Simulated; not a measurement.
## Single-point calculation, with input and output: C4H (charge +1)

- system: C4H (10 atoms in the cell, total charge +1)
- method: DFT, PBE, plane waves, PAW, spin-polarised

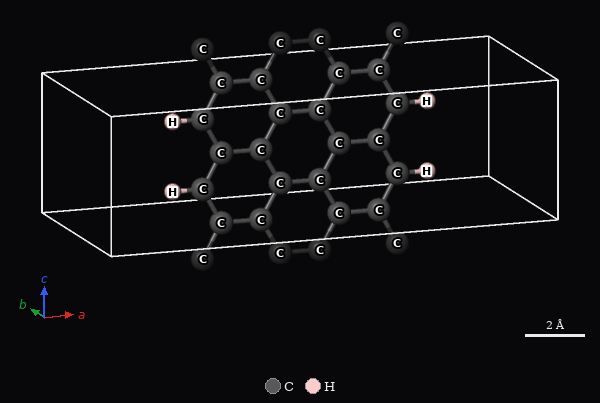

*The input geometry (ball-and-stick view of the 2 repeat of the cell, with the vacuum cut short, seen slightly off an axis; neighbours outside the cell are drawn fainter). An atom can appear more than once, as a periodic image.*

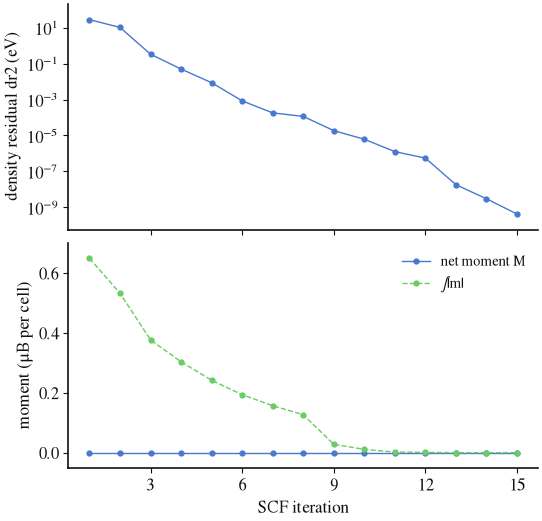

*Convergence of the self-consistent field: density residual dr2 and magnetic moment against the SCF iteration.*

The residual falls at every step. The net moment stays at 0.0 μB per cell, and ∫|m| falls to zero.

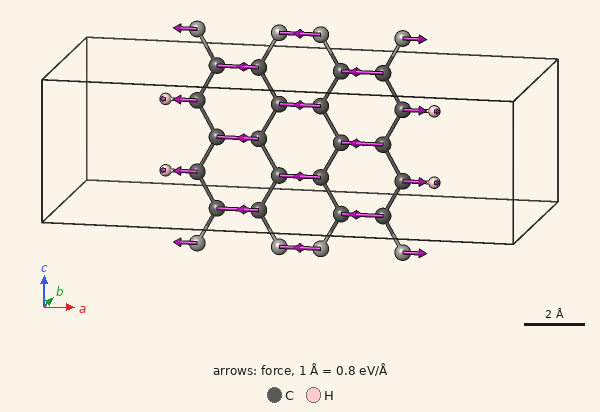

*Forces on the atoms as pink arrows (ball-and-stick view of the 2 repeat of the cell, with the vacuum cut short, seen slightly off an axis; neighbours outside the cell are drawn fainter).*

The largest act on C1, C8 (0.96 eV/Å); C2, C7 (0.78 eV/Å); C4, C5 (0.69 eV/Å); C3, C6 (0.64 eV/Å). Atoms are counted from 1 in the order of the input and aren't labelled in the picture. The geometry is not a stationary point of this energy.

The input that produced these results follows, with the program's output.

### Input
```yaml
crystal:
  lattice:
    - [18.3, 0.0, 0.0]
    - [0.0, 9.3, 0.0]
    - [0.0, 0.0, 2.4631525504]
  atoms:
    - { symbol: C, position: [0.3432526513, 0.5, 0.0], spin: 1.0 }
    - { symbol: C, position: [0.4607703638, 0.5, 0.5] }
    - { symbol: C, position: [0.577791283, 0.5, 0.0] }
    - { symbol: C, position: [0.6939834247, 0.5, 0.5], spin: -1.0 }
    - { symbol: C, position: [0.3060165556, 0.5, 0.5], spin: 1.0 }
    - { symbol: C, position: [0.4222087434, 0.5, 0.0] }
    - { symbol: C, position: [0.5392296761, 0.5, 0.5] }
    - { symbol: C, position: [0.6567473396, 0.5, 0.0], spin: -1.0 }
    - { symbol: H, position: [0.7536548443, 0.5, 0.5] }
    - { symbol: H, position: [0.2463451183, 0.5, 0.5] }
basis:
  ecutwfc: 420
kpoints:
  mp_grid: { grid: [1, 1, 36] }
hamiltonian:
  xc: pbe
scf:
  occupations: { method: gaussian, width: 0.05 }
  initial_density: { chi_scale: 0.3 }
output:
  forces: true
  eigenvalues: true
  stress: true
magnetization:
  spin_polarized: true
total_charge: 1
```

Command:
```bash
dft run input.yaml --threads 4 --pin off --max-ram 11264MiB --backend cpu --events-out ev --progress --plain --runs-dir out
```

### The program's output
```
Engine: dft, x86_64-unknown-linux-gnu
Pseudopotentials: kind: paw
Pseudopotential: C, paw, valence charge 4, recommended cutoff 420 eV (normal), C.paw
Pseudopotential: H, paw, valence charge 1, recommended cutoff 420 eV (normal), H.paw
Functional definition: PBE
  parameter kappa = 0.804
  parameter beta = 0.06672455060314922
  exchange = pbe_x(kappa = kappa, mu = beta*pi^2/3)
  correlation = pbe_c(beta = beta)
Crystal: 10 atoms, lattice volume = 419.204 Å³
Basis set: ecut = 420 eV, 8163 PW (Γ), exchange–correlation on 250×128×36 points (8 copies of the dense FFT grid, shifted against one another)
Bands: 29, of which v1, the nominal top of the filled ones, is band 17 counted from 1 (16 counted from 0)
Symmetry: 4 space group operations
Space group: Pmm2 (ITA 25), of the structure as read, at distance tolerance 7.5e-5 Å
Magnetic group: BNS 47.251 (UNI 349), of the structure as read, at distance tolerance 7.5e-5 Å
k-points: 19 of 36
Non-local potential: C, projectors of the file, l = 0: 2, l = 1: 2, l = 2: 1
Non-local potential: H, projectors of the file, l = 0: 2, l = 1: 1
PAW form: soft (Blöchl's): semilocal exchange-correlation on the pseudo side does not see the compensation charge
PAW one-centre angular grid: C, 110 points (default); XC on 64 Gauss nodes
PAW one-centre angular grid: H, 110 points (default); XC on 64 Gauss nodes
Initial density: superposition of atomic densities (chi_scale 0.3, normalization cell)
Starting moments: Σ|m| = 4 μB on 4 of 10 sites
Starting magnetic order: antiferromagnet; an inversion exchanges its spin sublattices: spin-degenerate at every k-point
Initial wavefunctions: pseudopotential atomic-orbital guess
Functional: x = pbe(κ = 0.804, μ = 0.2195149727645171), c = pbe(β = 0.06672455060314922)
SCF iter   1: F=—  HF=-2043.698473 eV  |F-HF|=—  |Δ(HF+E_count)|=         —  Δρ=3.97e-2 (↑3.97e-2 ↓3.97e-2)  dr2=2.79e1  dr2_m=1.45e0  M=0.000 μB ∫|m|=0.650 μB  β_m=0.30  ethr=3.10e-3  ⟨swp⟩=8.3  Hψ=7492  notcnv=0  defer=80
preconditioner: auto → LDOS  [metal: Δε(μ)=0.000 eV  Ē_g=17.168 eV  σ=0.050 eV  W_gap=0.00  n_scr=42 (ndim 8)  ℏωp=10.2 eV  f_vac=0.699  D(μ)=1.25/eV (n_scr^D=6)]
spin=Collinear: LDOS preconditioning applied to the charge; magnetization (m = ρ↑ − ρ↓) channel mixes plain (no charge-response kernel on spin).
SCF iter   2: F=—  HF=-2037.339990 eV  |F-HF|=—  |Δ(HF+E_count)|=    6.36e0  Δρ=2.57e-2 (↑2.57e-2 ↓2.57e-2)  dr2=1.03e1  dr2_m=7.66e-1  M=0.000 μB ∫|m|=0.533 μB  β_m=0.30  ethr=3.10e-3  ⟨swp⟩=3.1  Hψ=2500  notcnv=0  defer=238
SCF iter   3: F=—  HF=-2033.806799 eV  |F-HF|=—  |Δ(HF+E_count)|=    3.53e0  Δρ=1.17e-2 (↑1.17e-2 ↓1.17e-2)  dr2=3.32e-1  dr2_m=4.16e-1  M=-0.000 μB ∫|m|=0.377 μB  β_m=0.30  ethr=3.10e-3  ⟨swp⟩=5.4  Hψ=3041  notcnv=0  defer=266
SCF iter   4: F=—  HF=-2033.964056 eV  |F-HF|=—  |Δ(HF+E_count)|=   1.57e-1  Δρ=7.71e-3 (↑7.71e-3 ↓7.71e-3)  dr2=4.96e-2  dr2_m=2.19e-1  M=0.000 μB ∫|m|=0.304 μB  β_m=0.30  ethr=1.01e-3  ⟨swp⟩=2.9  Hψ=1987  notcnv=0  defer=266
SCF iter   5: F=—  HF=-2034.052637 eV  |F-HF|=—  |Δ(HF+E_count)|=   8.86e-2  Δρ=5.62e-3 (↑5.62e-3 ↓5.62e-3)  dr2=8.62e-3  dr2_m=1.18e-1  M=0.000 μB ∫|m|=0.242 μB  β_m=0.30  ethr=1.50e-4  ⟨swp⟩=3.7  Hψ=1715  notcnv=0  defer=267
SCF iter   6: F=—  HF=-2034.110275 eV  |F-HF|=—  |Δ(HF+E_count)|=   5.76e-2  Δρ=4.07e-3 (↑4.07e-3 ↓4.07e-3)  dr2=8.42e-4  dr2_m=6.35e-2  M=0.000 μB ∫|m|=0.194 μB  β_m=0.30  ethr=2.61e-5  ⟨swp⟩=2.4  Hψ=1559  notcnv=0  defer=270
SCF iter   7: F=—  HF=-2034.137094 eV  |F-HF|=—  |Δ(HF+E_count)|=   2.68e-2  Δρ=3.00e-3 (↑3.00e-3 ↓3.00e-3)  dr2=1.80e-4  dr2_m=3.46e-2  M=0.000 μB ∫|m|=0.157 μB  β_m=0.30  ethr=2.55e-6  ⟨swp⟩=2.0  Hψ=1628  notcnv=0  defer=266
Mixer restart at iter 7: flushing history
spin-set hold released at iteration 7 (site moments contracting): the magnetisation degrees of freedom join the quasi-Newton model from the next iteration; the mixer history was flushed
SCF iter   8: F=—  HF=-2034.151666 eV  |F-HF|=—  |Δ(HF+E_count)|=   1.46e-2  Δρ=2.23e-3 (↑2.23e-3 ↓2.23e-3)  dr2=1.15e-4  dr2_m=1.90e-2  M=0.000 μB ∫|m|=0.127 μB  β_m=0.65  ethr=5.47e-7  ⟨swp⟩=3.4  Hψ=1943  notcnv=0  defer=266
SCF iter   9: F=—  HF=-2034.170301 eV  |F-HF|=—  |Δ(HF+E_count)|=   1.86e-2  Δρ=2.17e-4 (↑2.17e-4 ↓2.16e-4)  dr2=1.86e-5  dr2_m=1.78e-4  M=0.000 μB ∫|m|=0.028 μB  β_m=0.82  ethr=3.48e-7  ⟨swp⟩=4.2  Hψ=2573  notcnv=0  defer=268
SCF iter  10: F=—  HF=-2034.170608 eV  |F-HF|=—  |Δ(HF+E_count)|=   3.08e-4  Δρ=7.19e-5 (↑7.18e-5 ↓7.19e-5)  dr2=6.15e-6  dr2_m=1.93e-5  M=0.000 μB ∫|m|=0.011 μB  β_m=0.91  ethr=5.65e-8  ⟨swp⟩=3.1  Hψ=2133  notcnv=0  defer=266
SCF iter  11: F=—  HF=-2034.170637 eV  |F-HF|=—  |Δ(HF+E_count)|=   2.92e-5  Δρ=1.73e-5 (↑1.73e-5 ↓1.73e-5)  dr2=1.26e-6  dr2_m=9.93e-7  M=-0.000 μB ∫|m|=0.002 μB  β_m=0.96  ethr=1.86e-8  ⟨swp⟩=3.4  Hψ=2088  notcnv=0  defer=266
SCF iter  12: F=—  HF=-2034.170640 eV  |F-HF|=—  |Δ(HF+E_count)|=   2.61e-6  Δρ=6.89e-6 (↑6.89e-6 ↓6.88e-6)  dr2=5.50e-7  dr2_m=1.13e-7  M=-0.000 μB ∫|m|=0.001 μB  β_m=0.90  ethr=3.81e-9  ⟨swp⟩=2.7  Hψ=1712  notcnv=0  defer=266
SCF iter  13: F=—  HF=-2034.170640 eV  |F-HF|=—  |Δ(HF+E_count)|=   5.56e-7  Δρ=1.15e-6 (↑1.15e-6 ↓1.14e-6)  dr2=1.82e-8  dr2_m=3.21e-9  M=-0.000 μB ∫|m|=0.000 μB  β_m=0.94  ethr=3.03e-10  ⟨swp⟩=21.9  Hψ=12166  notcnv=0
SCF iter  14: F=—  HF=-2034.170640 eV  |F-HF|=—  |Δ(HF+E_count)|=   7.83e-8  Δρ=4.77e-7 (↑4.73e-7 ↓4.77e-7)  dr2=3.00e-9  dr2_m=4.44e-10  M=-0.000 μB ∫|m|=0.000 μB  β_m=0.97  ethr=5.51e-11  ⟨swp⟩=6.2  Hψ=3810  notcnv=0
SCF iter  15: F=-2034.170640 eV  HF=-2034.170640 eV  |F-HF|=2.49e-9  |Δ(HF+E_count)|=   2.06e-8  Δρ=1.42e-7 (↑1.42e-7 ↓1.40e-7)  dr2=4.25e-10  dr2_m=3.07e-11  M=-0.000 μB ∫|m|=0.000 μB  ethr=9.10e-12  ⟨swp⟩=4.5  Hψ=3326  notcnv=0
SCF 1 converged in 15 iterations: F = -2034.170640 eV  dr2 = 4.25e-10
  greatest PAW one-centre occupation: 0.686 electrons in one spin orbital (limit 2), on the C atom at site 3 (counted from 0), in its partial waves of l = 0
WARN: the starting moments were not kept: the SCF closed with an absolute magnetisation of 1.0e-5 μB, where they sum to 4 μB in size (4 sites). That is at most 0.1 of that sum. Measured as dr2_m measures the in/out step, that magnetisation stands 1.5e-11 eV from none, at or under the dr2_threshold of 1.0e-7 eV: it is no larger than a step whose dr2_m would equal this threshold. The system may hold no moment; this SCF shows only that its start led to no more than that. To try another start: raise the starting moments (crystal.atoms[].spin, magnetization.per_species, magnetization.initial_magnetization, or on a non-collinear deck that types none of these the spinor_matrix: blocks that start its atoms; where the total moment is fixed, keep their sum and leave initial_magnetization as it is; typed ones take the place of any that the run laid by itself, positive ones on a crystal's lanthanoids without a Hubbard term where scf.initial_density.shell_occupations: [] is typed) or, if the notice of its spin-set hold's release reads "site moments contracting" or "site moments show no strong build", lengthen the hold (scf.mixing.spin_hold: { on: { confirm: 4 } }). Each may lead to a state that holds a moment. A second SCF, from the converged charge density, with the starting moments and any scf.initial_density.shell_occupations laid on it anew, would have followed, and was not run: the deck does not ask for one (magnetization.retry_lost_moments is false, the default). To let it run, set magnetization.retry_lost_moments: true and run the deck again, where that key's refused combinations let it; where memory then withholds it, that run's warning says so.
SCF converged after 15 iterations
Magnetization: -0.0000 μB (16.5000 up, 16.5000 down)
Absolute magnetization: 0.0000 μB (∫|ρ↑−ρ↓|, with the PAW one-centre terms)
Spin contamination: 0.0000 ħ² per cell (⟨S²⟩ above its minimum at these occupations)
Per-site moments (μB) at R_I (Å): [(2.249343035712719e-7, 0.5806022255138178), (-1.278321984525035e-6, 0.5855119030922673), (-5.181425301034062e-7, 0.5855118524278161), (1.796207979350876e-7, 0.45044462870549984), (-1.930569386230619e-7, 0.4504447623183753), (5.205100888870109e-7, 0.5855119030922673), (1.2574923952366033e-6, 0.5855118524278161), (-2.2602142674373044e-7, 0.5806021867754477), (6.3508904362863e-8, 0.45044462870549984), (-5.8199723758223163e-8, 0.4504447623183753)]
Free energy (F): -2034.170640 eV
Harris-Foulkes:  -2034.170640 eV  (|F-HF|=2.49e-9)
Internal energy: -2034.167899 eV  (E = F + TS)
E sigma→0 (E₀):  -2034.169270 eV
Entropy (-TS):   -0.002741 eV (-0.274 meV/atom)
Fermi energy:    -7.908760 eV
--- Per-component energies (eV) ---
  E_band       = -500.564721
  E_kinetic    = 738.863907
  E_local      = -8320.389869  (includes V_loc(G=0)·N_el)
  E_nonlocal   = 221.930981
  E_hartree    = 3699.638655
  E_xc         = -392.108784
  E_vxc        = -485.471232  (∫ρ·V_xc dr)
  E_paw        = -795.050299  (= ΣΔE_a)
  E_vpaw       = -54.773942  (= ΣTr[D̂ρ^β])
  E_aug_tail   = -0.002555  (compensation charges beyond the density's cutoff)
  E_ewald      = 2812.950064
  E_smearing   = -0.002741  (= −TS)
  E_closure    = 0.000000  (closes the sum)
  E_deformation_potential = 2.481937  (in the stress; not in F)
  Σ components = -2034.170640   (vs F -2034.170640, Δ=0.00e0)
--- Forces (eV/Å), atoms counted from 1 ---
  atom   1  C      0.95794800     0.00000000     0.00000000
  atom   2  C      0.78477260     0.00000000     0.00000000
  atom   3  C      0.63629217     0.00000000     0.00000000
  atom   4  C      0.68585172     0.00000000     0.00000000
  atom   5  C     -0.68585105     0.00000000     0.00000000
  atom   6  C     -0.63630241     0.00000000     0.00000000
  atom   7  C     -0.78478557     0.00000000     0.00000000
  atom   8  C     -0.95793781     0.00000000     0.00000000
  atom   9  H      0.17495542     0.00000000     0.00000000
  atom  10  H     -0.17494346     0.00000000     0.00000000
  max |Σ_I F_I| component: 4.05e-7 eV/Å
--- Stress (GPa, compression-positive) ---
       -0.368015       0.000000       0.000000
        0.000000      -0.235472       0.000000
        0.000000       0.000000       0.556125
  P = ⅓ Tr σ = -0.0158 GPa (-0.158 kbar)
--- Band table (eV; the first three rows and the last of 38) ---
  k-point 0 ↑: bands = ["-25.3639", "-24.4462", "-23.0606", "-21.3746", "-18.1137", "-15.7131", "-13.2358", "-13.1207", "-12.4284", "-12.2157", "-11.7047", "-10.7664", "-10.7278", "-10.7137", "-9.8213", "-9.3946", "-9.2417", "-3.1801", "-0.8161", "-0.6531", "0.4246", "1.0113", "1.0625", "1.3159", "1.3939", "1.6185", "1.8581", "2.1379", "2.2632"]
  k-point 1 ↑: bands = ["-25.3504", "-24.4328", "-23.0476", "-21.3624", "-18.1026", "-15.7044", "-13.2195", "-13.1187", "-12.4869", "-12.1995", "-11.7668", "-10.7867", "-10.7504", "-10.7153", "-9.8762", "-9.4112", "-9.2255", "-3.1858", "-0.8247", "-0.6348", "0.4436", "1.0311", "1.0941", "1.3325", "1.4713", "1.6115", "1.9285", "2.1635", "2.2811"]
  k-point 2 ↑: bands = ["-25.3096", "-24.3926", "-23.0086", "-21.3256", "-18.0695", "-15.6787", "-13.1707", "-13.1161", "-12.6555", "-12.1512", "-11.9463", "-10.9574", "-10.7236", "-10.7025", "-10.0349", "-9.4617", "-9.1765", "-3.2038", "-0.8515", "-0.5801", "0.4999", "1.0809", "1.1807", "1.3796", "1.5900", "1.6982", "2.1330", "2.2355", "2.3345"]
  k-point 18 ↓: bands = ["-21.1225", "-21.1153", "-20.5352", "-19.8729", "-19.0708", "-18.6695", "-17.5373", "-17.3925", "-14.2238", "-14.1849", "-13.0648", "-12.3114", "-11.9603", "-8.5696", "-8.5148", "-8.3173", "-6.1133", "-6.0324", "-4.0274", "-3.8131", "-3.5196", "1.6703", "2.0840", "3.0767", "3.7246", "4.8312", "5.1547", "5.1646", "5.3980"]
```

### Summary

- outcome: converged
- electrons treated: 33
- free energy: −2034.1706 eV
- Fermi energy: −7.909 eV
- gap on the k-point mesh: none (metallic)
- net moment of the cell: 0.00 μB
- integrated absolute moment: 0.00 μB
- largest force (length of the vector): 0.958 eV/Å
- hardware: 4 threads of Intel Xeon (Granite Rapids), 32 GiB of memory available, shared host
- wall time: 14 s (CPU time 53 s)
- peak memory: 0.97 GiB

Settings chosen away from the usual ones: total_charge set to 1; scf.initial_density.chi_scale set to 0.3. Warnings of the run: some starting moments were not kept. The cell is charged and computed with a neutralising background, so its energy and pressure depend on the cell and aren't those of a real crystal.
